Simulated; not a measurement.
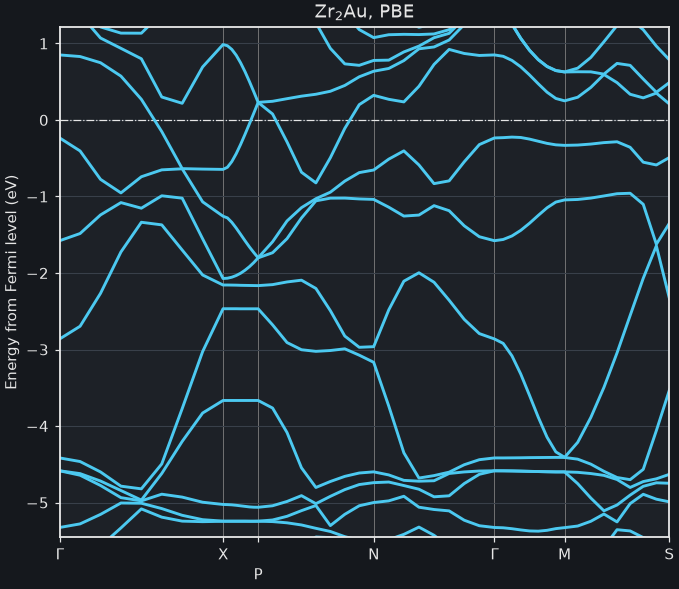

Band structure. Energies are counted from the Fermi level. The path runs straight from each named point to the next.

What lattice type does the k path imply?

Answer. A body-centred tetragonal lattice: the path Γ–X–P–N–Γ–M–S runs through the special points of its Brillouin zone.

The material is Zr₂Au, space group I4/mmm (No. 139), 3 atoms in the cell, a structure borrowed from another compound.

DFT with PBE, PAW plane waves, no spin polarisation, 8×8×5 k mesh, 420 eV cutoff.

Is there a gap at the Fermi level?

Answer. A metal: 1 band crosses the Fermi level along this path.

Which levels at Γ lie nearest to the Fermi level?

Answer. At Γ the nearest levels lie 0.23 eV below and 0.85 eV above the Fermi level.

On which lines of the path do bands cross the Fermi level?

Answer. Bands cross the Fermi level on Γ–X, X–P and P–N, and not on N–Γ, Γ–M and M–S.

The structure was built from a prototype or by substitution, so it need not be a known phase. The atoms aren't at rest in this cell (largest force 0.7 eV/Å), so the relaxed material can differ. Spin-orbit coupling is left out, which matters for Au.

Time and hardware: the run behind this (3 atoms in its input) needed 25 s (wall time) on one thread (processor not recorded). The program was a development build.
